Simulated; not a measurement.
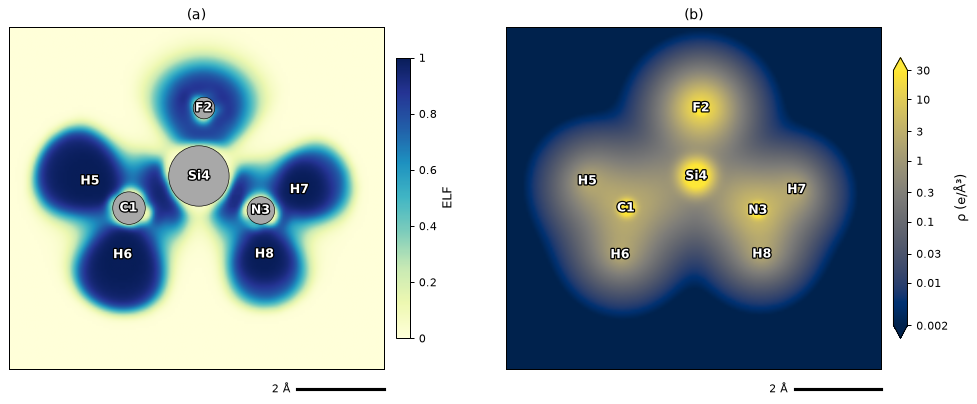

Figure. CH$_{4}$FNSi (SMILES [CH2][Si](=[NH2+])F) (charge +1, doublet). (a) electron localisation function; (b) total electron density on the molecular plane. Grey discs cover the atomic cores in the ELF map.

Geometry: PBE0-D3(BJ)/pcseg-1.

The calculation used isolated molecule in a Gaussian basis; Kohn-Sham density functional theory, functional PBE0.

```xyz
8

C    -0.3461    0.3359    1.2198
F     1.8590    1.1583   -0.4676
N     0.2479    3.1944    0.3213
Si    0.5833    1.5875    0.3562
H    -0.0357   -0.7107    1.1784
H    -1.2366    0.5765    1.8045
H     0.8172    3.8677   -0.1917
H    -0.5398    3.6254    0.8019
```

Q: Describe what can be read from this map.

A:
- The section cuts through C, F, N, Si and H sites.
- Si–F (1.58 Å): ρ at the midpoint is about 1.3 e/Å³; the ELF peaks at about 0.80 in the valence shell of F, 0.6 Å from its nucleus, and is about 0.55 at the midpoint.
- Si–N (1.64 Å): the density is about 1.3 e/Å³ at the midpoint; the ELF peaks at about 0.90 between the atoms (a short, strongly polar bond).
- C–Si (1.78 Å): the density is about 1.1 e/Å³ at the midpoint; the ELF peaks at about 0.95 between the atoms; localised, covalent bonding.
- N–H (1.02 Å): ρ at the midpoint is about 2.9 e/Å³; the ELF climbs to about 1 towards the hydrogen, as it does in any bond to H; a covalent bond by its length.
- C–H (1.09 Å): the density is about 2.1 e/Å³ at the midpoint; the ELF climbs to about 1 towards the hydrogen; an ordinary covalent bond to hydrogen.
- The ELF also peaks beside F2, away from the bonds: non-bonding electrons, paired or unpaired.

Run time: the run behind this (8 atoms in its input) took 3.3 s of wall time on 2 threads of Intel Xeon 6975P-C (Granite Rapids). The command was `dft run input.yaml --threads 2 --pin off --max-ram 4350MiB --events-out events.jsonl --progress --plain --runs-dir runs`. The host was shared, so the time is rough. The program was a development build.
